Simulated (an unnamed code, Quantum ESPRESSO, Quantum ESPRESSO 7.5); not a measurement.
## honeycomb InP, 3 layers, AB stacking in an electric field

How does honeycomb InP, 3 layers, AB stacking respond to a gate-like field without added charge?

Main program and level: Quantum ESPRESSO 7.5; plane-wave DFT, vdW-DF-cx, GBRV ultrasoft pseudopotentials made under PBE (geometry and cross-check by the unnamed code with PAW datasets; geometry under PBE-D3(BJ)).

## (1) The structure

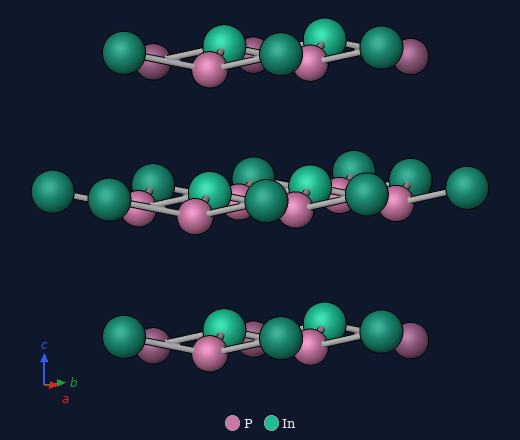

The starting structure, seen from the side, with the c axis up (phosphorus pink, indium teal). 1×2×1 cells are drawn. Some periodic images of atoms are drawn too.

The cell holds 6 atoms: 3 P and 3 In. Cell: a = 4.250 Å, b = 4.250 Å, c = 25.100 Å, α = 90.0°, β = 90.0°, γ = 120.0°. It derives from InP. Vacuum lies along c.

This sheet is a model structure: its symmetry is held, and its stability is not tested here.

## (2) Geometry from the unnamed code

A relaxation in the unnamed code fixes the structure of this slab for the runs on it.

Input file input.yaml:

```yaml
crystal:
  lattice:
    - [4.25, 0.0, 0.0]
    - [-2.125, 3.6806079661, 0.0]
    - [0.0, 0.0, 25.1]
  atoms:
    - { symbol: P, position: [0.6666666667, 0.3333333333, 0.3386454183] }
    - { symbol: In, position: [0.3333333333, 0.6666666667, 0.3585657371] }
    - { symbol: P, position: [0.0, 0.0, 0.4900398406] }
    - { symbol: In, position: [0.6666666667, 0.3333333333, 0.5099601594] }
    - { symbol: P, position: [0.6666666667, 0.3333333333, 0.6414342629] }
    - { symbol: In, position: [0.3333333333, 0.6666666667, 0.6613545817] }
kpoints:
  mp_grid: { grid: [6, 6, 1] }
hamiltonian:
  xc: pbe
  dispersion: d3bj
scf:
  occupations: { method: fermi_dirac, width: 0.05 }
  convergence: { dr2_threshold: 1.0e-08 }
efield:
  axis: 3
  dipole_correction: true
  ramp_position: 0.97
  ramp_width: 0.04
relax:
  f_tol: 0.01
  cell: { fix: [c, alpha, beta] }
output:
  write_potential: true
  write_density: true
  volumetric_format: npy
```

Launch:

```sh
dft run input.yaml --threads 4 --pin off --max-ram 8192MiB --backend cpu --events-out ev --progress --plain --runs-dir out
```

Numbers of over 12 decimals in the logs are rounded to 6 here.

What it wrote:

```text
Warning: relax.cell: scf.convergence.dr2_threshold = 1e-8 eV is looser than the 6e-10 eV advised for a relaxation that steers and ends on the stress (1e-10 eV for each atom of the cell: 6). What an SCF threshold leaves in a stress goes as its square root, and in the free energy as the threshold itself, and one threshold admits the most on a small cell: [figures from the program's tests cut] Set scf.convergence.dr2_threshold to 6e-10 eV or tighter. The threshold is an SCF's pass mark: one that does not reach it within its budget of iterations ends unconverged, or closes short of it on a stop that the run arms, and scf.convergence.dr2_threshold's page says what that costs each kind of run
Engine: dft, aarch64-unknown-linux-gnu
Pseudopotentials: kind: paw
Pseudopotential: P, paw, valence charge 5, recommended cutoff 420 eV (normal), P.paw
Pseudopotential: In, paw, valence charge 13, recommended cutoff 420 eV (normal), In.paw
Functional definition: PBE
  parameter kappa = 0.804
  parameter beta = 0.066725
  exchange = pbe_x(kappa = kappa, mu = beta*pi^2/3)
  correlation = pbe_c(beta = beta)
Crystal: 6 atoms, lattice volume = 392.629 Å³
Basis set: ecut = 420 eV, 7613 PW (Γ), exchange–correlation on 60×60×360 points (8 copies of the dense FFT grid, shifted against one another)
Bands: 33, of which v1, the nominal top of the filled ones, is band 27 counted from 1 (26 counted from 0)
Symmetry: 6 space group operations
Space group: P3m1 (ITA 156), of the structure as read, at distance tolerance 7.3e-5 Å
k-points: 7 of 36 (time reversal used)
Non-local potential: P, projectors of the file, l = 0: 2, l = 1: 2, l = 2: 2
Non-local potential: In, projectors of the file, l = 0: 2, l = 1: 2, l = 2: 2, l = 3: 2
PAW form: soft (Blöchl's): semilocal exchange-correlation on the pseudo side does not see the compensation charge
PAW one-centre angular grid: P, 110 points (default); XC on 64 Gauss nodes
PAW one-centre angular grid: In, 590 points (default); XC on 64 Gauss nodes
Initial density: superposition of atomic densities (neutral atoms: chi_scale 0, normalization atom), corrected by the library's trained network
Initial wavefunctions: pseudopotential atomic-orbital guess
Functional: x = pbe(κ = 0.804, μ = 0.219515), c = pbe(β = 0.066725)
SCF iter   1: F=—  HF=-19060.967007 eV  |F-HF|=—  |Δ(HF+E_count)|=         —  Δρ=2.54e-3  dr2=4.24e-1  ethr=1.77e-3  p=0.113 e·Å  D=5.19e-2 V/Å  ΔV_dip=-1.30 eV  dr2_dipole=2.22e-1  V_vac-E_F(+/−)=3.96/5.27 eV  ⟨swp⟩=11.0  Hψ=1236  notcnv=0
efield: sawtooth ramp at fractional position 0.9700 (set: `efield.ramp_position`, or a place that a band, a saddle search or an elastic batch's reference lends), width 0.0400; the density the first Hamiltonian is built on has a dipole p = 0.113 e·Å; the dipole correction subtracts the counter field D = 5.19e-2 V/Å, which shifts the + side's vacuum level by -1.30 eV against the − side's; the planar-averaged density in the ramp window peaks in size at 2.1e-5 e/Å³
preconditioner: auto → Resta (q_TF=auto, 1.960 Å⁻¹)  ε∞=2.2  [insulator: Δε(μ)=0.538 eV  Ē_g=12.596 eV  σ=0.050 eV  W_gap=0.99  n_scr=56 (ndim 8)  ℏωp=13.8 eV  f_vac=0.527  D(μ)=0.03/eV (n_scr^D=0)  ε∞_Penn≈2.2  vacuum switching on, ρ_ref=1.2e-2 e/Å³]
SCF iter   2: F=—  HF=-19061.617770 eV  |F-HF|=—  |Δ(HF+E_count)|=   6.51e-1  Δρ=1.91e-2  dr2=4.49e1  ethr=7.86e-4  p=0.357 e·Å  D=1.64e-1 V/Å  ΔV_dip=-4.13 eV  dr2_dipole=2.75e1  V_vac-E_F(+/−)=2.16/6.29 eV  ⟨swp⟩=4.4  Hψ=479  notcnv=0  defer=5  recentre
preconditioner: auto → LDOS  [metal: Δε(μ)=0.145 eV  Ē_g=12.323 eV  σ=0.050 eV  W_gap=0.49  n_scr=56 (ndim 8)  ℏωp=13.8 eV  f_vac=0.527  D(μ)=4.99/eV (n_scr^D=12)  β→1.0]
SCF iter   3: F=—  HF=-19060.957953 eV  |F-HF|=—  |Δ(HF+E_count)|=   6.60e-1  Δρ=2.13e-3  dr2=3.41e-1  ethr=7.86e-4  p=0.120 e·Å  D=5.53e-2 V/Å  ΔV_dip=-1.39 eV  dr2_dipole=1.82e-1  V_vac-E_F(+/−)=3.92/5.30 eV  ⟨swp⟩=3.7  Hψ=420  notcnv=0  defer=2
SCF iter   4: F=—  HF=-19060.936488 eV  |F-HF|=—  |Δ(HF+E_count)|=   2.15e-2  Δρ=1.76e-3  dr2=2.19e-1  ethr=6.32e-4  p=0.142 e·Å  D=6.53e-2 V/Å  ΔV_dip=-1.64 eV  dr2_dipole=1.17e-1  V_vac-E_F(+/−)=3.78/5.42 eV  ⟨swp⟩=1.0  Hψ=287  notcnv=0  defer=3
SCF iter   5: F=—  HF=-19060.913842 eV  |F-HF|=—  |Δ(HF+E_count)|=   2.26e-2  Δρ=8.58e-4  dr2=3.27e-2  ethr=4.05e-4  p=0.176 e·Å  D=8.09e-2 V/Å  ΔV_dip=-2.03 eV  dr2_dipole=1.70e-2  V_vac-E_F(+/−)=3.55/5.59 eV  ⟨swp⟩=2.6  Hψ=258  notcnv=0  defer=3
SCF iter   6: F=—  HF=-19060.912662 eV  |F-HF|=—  |Δ(HF+E_count)|=   1.18e-3  Δρ=4.57e-4  dr2=1.44e-2  ethr=6.05e-5  p=0.216 e·Å  D=9.96e-2 V/Å  ΔV_dip=-2.50 eV  dr2_dipole=8.31e-3  V_vac-E_F(+/−)=3.16/5.67 eV  ⟨swp⟩=3.1  Hψ=437  notcnv=0  defer=5
SCF iter   7: F=—  HF=-19060.911814 eV  |F-HF|=—  |Δ(HF+E_count)|=   8.48e-4  Δρ=2.83e-4  dr2=7.73e-3  ethr=2.67e-5  p=0.213 e·Å  D=9.81e-2 V/Å  ΔV_dip=-2.46 eV  dr2_dipole=4.55e-3  V_vac-E_F(+/−)=3.20/5.67 eV  ⟨swp⟩=1.3  Hψ=237  notcnv=0  defer=5
SCF iter   8: F=—  HF=-19060.911395 eV  |F-HF|=—  |Δ(HF+E_count)|=   4.20e-4  Δρ=2.00e-4  dr2=4.62e-3  ethr=1.43e-5  p=0.210 e·Å  D=9.70e-2 V/Å  ΔV_dip=-2.43 eV  dr2_dipole=2.79e-3  V_vac-E_F(+/−)=3.23/5.66 eV  ⟨swp⟩=1.1  Hψ=227  notcnv=0  defer=5
SCF iter   9: F=—  HF=-19060.911117 eV  |F-HF|=—  |Δ(HF+E_count)|=   2.78e-4  Δρ=1.48e-4  dr2=2.69e-3  ethr=8.55e-6  p=0.208 e·Å  D=9.60e-2 V/Å  ΔV_dip=-2.41 eV  dr2_dipole=1.62e-3  V_vac-E_F(+/−)=3.25/5.66 eV  ⟨swp⟩=1.1  Hψ=227  notcnv=0  defer=5
SCF iter  10: F=—  HF=-19060.910740 eV  |F-HF|=—  |Δ(HF+E_count)|=   3.76e-4  Δρ=4.25e-5  dr2=1.06e-5  ethr=4.98e-6  p=0.201 e·Å  D=9.28e-2 V/Å  ΔV_dip=-2.33 eV  dr2_dipole=1.07e-6  V_vac-E_F(+/−)=3.32/5.65 eV  ⟨swp⟩=2.0  Hψ=259  notcnv=0  defer=5
SCF iter  11: F=—  HF=-19060.910736 eV  |F-HF|=—  |Δ(HF+E_count)|=   4.16e-6  Δρ=1.18e-5  dr2=1.01e-6  ethr=1.96e-8  p=0.201 e·Å  D=9.28e-2 V/Å  ΔV_dip=-2.33 eV  dr2_dipole=3.41e-8  V_vac-E_F(+/−)=3.32/5.65 eV  ⟨swp⟩=3.3  Hψ=394  notcnv=0  defer=5
SCF iter  12: F=—  HF=-19060.910583 eV  |F-HF|=—  |Δ(HF+E_count)|=   1.54e-4  Δρ=4.22e-6  dr2=1.46e-7  ethr=1.87e-9  p=0.201 e·Å  D=9.28e-2 V/Å  ΔV_dip=-2.33 eV  dr2_dipole=2.26e-8  V_vac-E_F(+/−)=3.32/5.65 eV  ⟨swp⟩=2.1  Hψ=326  notcnv=0  defer=5
SCF iter  13: F=—  HF=-19060.910583 eV  |F-HF|=—  |Δ(HF+E_count)|=   7.81e-8  Δρ=1.72e-6  dr2=2.58e-8  ethr=2.70e-10  p=0.201 e·Å  D=9.28e-2 V/Å  ΔV_dip=-2.33 eV  dr2_dipole=2.80e-10  V_vac-E_F(+/−)=3.32/5.65 eV  ⟨swp⟩=2.4  Hψ=344  notcnv=0  defer=5
[...]
relax step   6: F+E_penalty+E_count = -19061.09382042 eV  Δ(F+E_penalty+E_count) = -2.615e-4 eV  max|allowed force component| = 2.505e-2 eV/Å  Δτ_max = 0.0291 Å  P = +0.023 GPa  Ω = 383.656 Å³  energy of the carried Pulay correction = +8.032e-4 eV  fix = [c, alpha, beta]  reactions: c +0.044 GPa  (7 SCF iters, accepted)
[...]
relax step   7: F+E_penalty+E_count = -19061.09416998 eV  Δ(F+E_penalty+E_count) = -3.496e-4 eV  max|allowed force component| = 5.917e-3 eV/Å  Δτ_max = 0.0194 Å  P = -0.016 GPa  Ω = 383.581 Å³  energy of the carried Pulay correction = +8.100e-4 eV  fix = [c, alpha, beta]  reactions: c -0.001 GPa  (7 SCF iters, accepted)
Initial wavefunctions: pseudopotential atomic-orbital guess (no wavefunctions were taken with the density)
iter 1 solved again at ethr=8.66e-6 eV; its pass at ethr=3.10e-3 eV (dr2=4.68e-3 eV) is discarded
SCF iter   1: F=—  HF=-19061.093495 eV  |F-HF|=—  |Δ(HF+E_count)|=         —  Δρ=2.68e-5  dr2=7.88e-7  ethr=8.66e-6  p=0.221 e·Å  D=1.04e-1 V/Å  ΔV_dip=-2.62 eV  dr2_dipole=2.98e-9  V_vac-E_F(+/−)=3.05/5.67 eV  ⟨swp⟩=3.1  Hψ=1730  notcnv=0
efield: sawtooth ramp at fractional position 0.9700 (set: `efield.ramp_position`, or a place that a band, a saddle search or an elastic batch's reference lends), width 0.0400; the density the first Hamiltonian is built on has a dipole p = 0.221 e·Å; the dipole correction subtracts the counter field D = 1.04e-1 V/Å, which shifts the + side's vacuum level by -2.62 eV against the − side's; the planar-averaged density in the ramp window peaks in size at 1.3e-7 e/Å³
eigensolver tolerance schedule: the retry pair's looser diagonalisation over-reported the residual by 5933.54 of it (diagonalisation noise at an unbounded share of the residual, at the tolerance the schedule requests for it); recorded, not acted on — ethr = c·dr2/N_el stays at c = 1.0e-1
preconditioner: auto → LDOS  [insulator: Δε(μ)=0.200 eV  Ē_g=12.569 eV  σ=0.050 eV  W_gap=0.72  n_scr=56 (ndim 8)  ℏωp=13.9 eV  f_vac=0.555  D(μ)=0.69/eV (n_scr^D=4)  ε∞_Penn≈2.2  β→1.0]
SCF iter   2: F=—  HF=-19061.093362 eV  |F-HF|=—  |Δ(HF+E_count)|=   1.34e-4  Δρ=2.19e-5  dr2=1.65e-6  ethr=1.46e-9  p=0.221 e·Å  D=1.04e-1 V/Å  ΔV_dip=-2.62 eV  dr2_dipole=9.25e-8  V_vac-E_F(+/−)=3.05/5.67 eV  ⟨swp⟩=4.4  Hψ=774  notcnv=0
SCF iter   3: F=—  HF=-19061.093361 eV  |F-HF|=—  |Δ(HF+E_count)|=   6.18e-7  Δρ=4.34e-6  dr2=6.41e-8  ethr=1.46e-9  p=0.221 e·Å  D=1.04e-1 V/Å  ΔV_dip=-2.62 eV  dr2_dipole=1.03e-8  V_vac-E_F(+/−)=3.05/5.67 eV  ⟨swp⟩=2.0  Hψ=419  notcnv=0
SCF iter   4: F=—  HF=-19061.093361 eV  |F-HF|=—  |Δ(HF+E_count)|=   5.00e-9  Δρ=9.58e-7  dr2=1.16e-8  ethr=1.19e-10  p=0.221 e·Å  D=1.04e-1 V/Å  ΔV_dip=-2.62 eV  dr2_dipole=3.12e-9  V_vac-E_F(+/−)=3.05/5.67 eV  ⟨swp⟩=2.0  Hψ=294  notcnv=0
SCF iter   5: F=-19061.093361 eV  HF=-19061.093361 eV  |F-HF|=9.50e-10  |Δ(HF+E_count)|=  5.28e-10  Δρ=5.20e-7  dr2=1.70e-9  ethr=1.85e-11  p=0.221 e·Å  D=1.04e-1 V/Å  ΔV_dip=-2.62 eV  dr2_dipole=3.99e-12  V_vac-E_F(+/−)=3.05/5.67 eV  ⟨swp⟩=13.1  Hψ=1764  notcnv=0
SCF 8 converged in 5 iterations: F = -19061.093361 eV  dr2 = 1.70e-9
relax step   8: F+E_penalty+E_count = -19061.09336104 eV  Δ(F+E_penalty+E_count) = +8.089e-4 eV  max|allowed force component| = 5.834e-3 eV/Å  Δτ_max = 0.0000 Å  P = -0.016 GPa  Ω = 383.581 Å³  fix = [c, alpha, beta]  reactions: c -0.002 GPa  stress off target by 2.31e-2 GPa on what of the cell is left free  SCF on the basis re-selected at this cell (its energy is not comparable with the rows above)  (5 SCF iters)
basis re-selected at this cell: Δ(F+E_penalty+E_count) = +8.089e-4 eV, ΔP = -0.001 GPa vs the last step (what re-selecting the basis moved, of the pressure what is left beyond the Pulay correction that the steps carried, after the strain that the cell walked since its last selection, with what the two solves' SCF thresholds leave and, on support functions, any second-order correction that the steps lacked; it is no m [...]
WARN: The output density's exchange-correlation potential varies sharply where the density is thin. Do not read a vacuum level from v_tot or v_xc, or from such a field of the output density. On a cell that repeats whose density bears no net charge and no dipole along the vacuum's axis use v_es (v_loc + v_h of the components); under efield.dipole_correction with no amplitude use v_es + v_field, which holds any externa [...]
SCF converged after 5 iterations
Free energy (F): -19061.093361 eV
Harris-Foulkes:  -19061.093361 eV  (|F-HF|=9.50e-10)
Internal energy: -19061.085646 eV  (E = F + TS)
E sigma→0 (E₀):  -19061.089504 eV
Entropy (-TS):   -0.007715 eV (-1.286 meV/atom)
Fermi energy:    0.213043 eV
Dipole field:    D = 0.104314 V/Å  (p = 0.221125 e·Å, saw-weighted, corrected)
Work function:   Φ+ = 3.0526 eV   Φ− = 5.6709 eV
Levels:          The Fermi level and band energies are counted from a zero that moves with the ramp; work functions are not
--- Per-component energies (eV) ---
  E_band       = -537.932640
  E_kinetic    = 934.236250
  E_local      = -30958.127420  (includes V_loc(G=0)·N_el)
  E_nonlocal   = 1203.584139
  E_hartree    = 14846.425858
  E_xc         = -827.126797
  E_vxc        = -475.696645  (∫ρ·V_xc dr)
  E_paw        = -14172.786299  (= ΣΔE_a)
  E_vpaw       = -932.589881  (= ΣTr[D̂ρ^β])
  E_aug_tail   = 0.000088  (compensation charges beyond the density's cutoff)
  E_efield     = 0.011533  (sawtooth field / dipole correction)
  E_vefield    = -2.191601  (∫n·V_field dr)
  E_ewald      = 9914.119043
  E_disp       = -1.422041  (pairwise vdW)
  E_smearing   = -0.007715  (= −TS)
  E_closure    = 0.000000  (closes the sum)
  Σ components = -19061.093361   (vs F -19061.093361, Δ=0.00e0)
--- Forces (eV/Å), atoms counted from 1 ---
  atom   1  P      0.00000000    -0.00000000     0.00049382
  atom   2  In    -0.00000000     0.00000000    -0.00254513
  atom   3  P      0.00000000    -0.00000000     0.00583321
  atom   4  In    -0.00000000     0.00000000    -0.00377432
  atom   5  P      0.00000000    -0.00000000    -0.00163713
  atom   6  In    -0.00000000     0.00000000     0.00162218
  max |Σ_I F_I| component: 7.37e-6 eV/Å
--- Stress (GPa, compression-positive) ---
       -0.023112      -0.000000      -0.000000
       -0.000000      -0.023112       0.000000
       -0.000000       0.000000      -0.001919
  P = ⅓ Tr σ = -0.0160 GPa (-0.160 kbar)
--- Band table (eV; the first three rows and the last of 7) ---
  k-point 0: bands = [... 23 lower, -0.3976, -0.3976, 0.0424, 0.0424, 0.2764, 1.1443, 1.5299, 1.8695, ... 2 higher]
  k-point 1: bands = [... 23 lower, -1.4584, -0.8324, -0.2907, -0.2515, 0.8311, 1.7166, 2.4352, 2.6937, ... 2 higher]
  k-point 2: bands = [... 23 lower, -1.4757, -1.3318, -0.8581, -0.1915, 0.5934, 1.4606, 1.9782, 2.8449, ... 2 higher]
  k-point 6: bands = [... 23 lower, -2.7363, -2.3306, -0.5046, 0.0759, 0.3834, 2.1083, 3.0326, 3.6032, ... 2 higher]
--- Relaxed structure (7 steps of the walk, 7 accepted, 1 SCFs on fresh bases) ---
  F+E_penalty+E_count = -19061.09336104 eV   max|allowed force component| = 5.834e-3 eV/Å   (the final SCF, on the basis selected at the relaxed cell)
  cell:  # Å, volume = 383.5809 Å³
    - [4.200745, 0, 0]
    - [-2.100372, 3.637952, 0]
    - [0, 0, 25.1]
  atoms:
    - { symbol: P, position: [0.666667, 0.333333, 0.352933] }
    - { symbol: In, position: [0.333333, 0.666667, 0.376196] }
    - { symbol: P, position: [-2.673302170689894e-17, -1.850371707681668e-17, 0.485324] }
    - { symbol: In, position: [0.666667, 0.333333, 0.513486] }
    - { symbol: P, position: [0.666667, 0.333333, 0.623512] }
    - { symbol: In, position: [0.333333, 0.666667, 0.648548] }
```

The job ended after 18 s (4 threads of Arm Neoverse V2, shared host; peak memory 0.67 GiB).

Relaxation path:

```csv
step,energy less that of the first step (eV),largest force component (eV/Å),pressure (GPa),volume (Å³)
1,0.0000,0.3475,-0.68,392.63
2,-0.1231,0.1703,-0.13,385.10
3,-0.1608,0.2772,0.04,383.03
4,-0.1707,0.1874,0.02,382.47
5,-0.1830,0.0313,0.01,383.82
6,-0.1832,0.0250,0.02,383.66
7,-0.1836,0.0059,-0.02,383.58
8*,-0.1828,0.0058,-0.02,383.58
```

Relaxation steps marked * repeat the geometry before them on a plane-wave basis chosen anew for their cell, so energy and pressure can jump there.

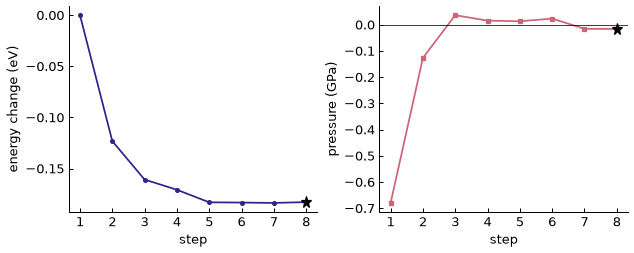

Energy and pressure along the relaxation. Stars mark steps on a basis chosen anew.

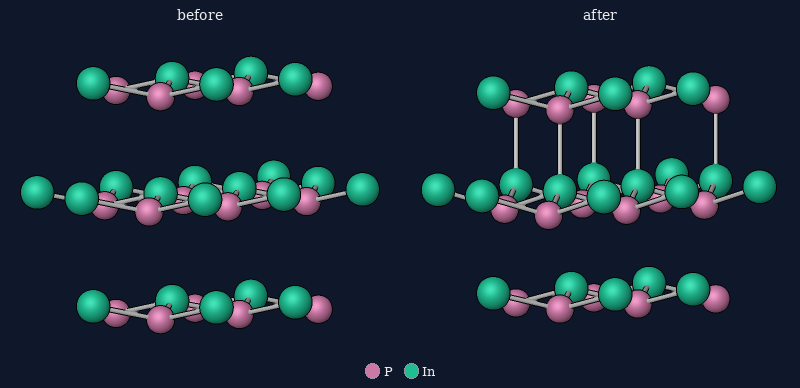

The structure before and after the relaxation, drawn at the same scale.

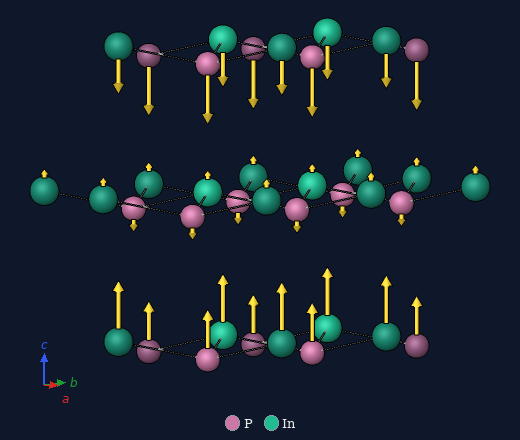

Displacements in the relaxation, exaggerated, measured against the changing cell; the longest in the cell stands for 0.45 Å. 1×2×1 cells are drawn. Some periodic images of atoms are drawn too.

```csv
cell as run,before,after,change
a (Å),4.250,4.201,-1.2 %
b (Å),4.250,4.201,-1.2 %
```

The atoms that moved most (Å, along periodic axes as changes of fractional coordinates times the final cell, across vacuum about the mean position):

```csv
atom,dx,dy,dz,length
P5,0.000,0.000,-0.450,0.450
In2,0.000,0.000,0.443,0.443
P1,0.000,0.000,0.359,0.359
In6,0.000,0.000,-0.321,0.321
P3,0.000,0.000,-0.118,0.118
In4,0.000,0.000,0.089,0.089
```

Final coordinates:

```xyz
6
Lattice="4.2007 0.0000 0.0000 -2.1004 3.6380 0.0000 0.0000 0.0000 25.1000" Properties=species:S:1:pos:R:3
P     2.1004    1.2127    8.8586
In    0.0000    2.4253    9.4425
P     0.0000    0.0000   12.1816
In    2.1004    1.2127   12.8885
P     2.1004    1.2127   15.6502
In    0.0000    2.4253   16.2786
```

Numbers from this step:

| Quantity | Value |
| --- | --- |
| free energy | -19061.0934 eV |
| energy at zero smearing | -19061.0895 eV |
| smearing term TS | 0.007715 eV |
| Fermi energy | 0.2130 eV |
| gap by band count | 0.2005 eV |
| symmetry operations | 6 |
| dipole along the normal | 0.2211 e·Å |
| vacuum level at the upper face over a Fermi level inside the gap | 3.053 eV |
| vacuum level at the lower face over a Fermi level inside the gap | 5.671 eV |

[end of part 1 of 6]

[Logs are printed without paths, hosts, clocks, repeated set-up lines and the standing remarks that a program may print on its own settings, such as how far it seeks lower states.]

[Hosts, paths, dates, database ids (printed as entryN), source tags and the programs' standing remarks are cut or masked in the printed files.]

[Maps of the electrostatic potential energy from the unnamed code leave out the sawtooth potential of an applied field or a dipole correction, so their vacuum need not be flat; planar profiles and work functions include it.]
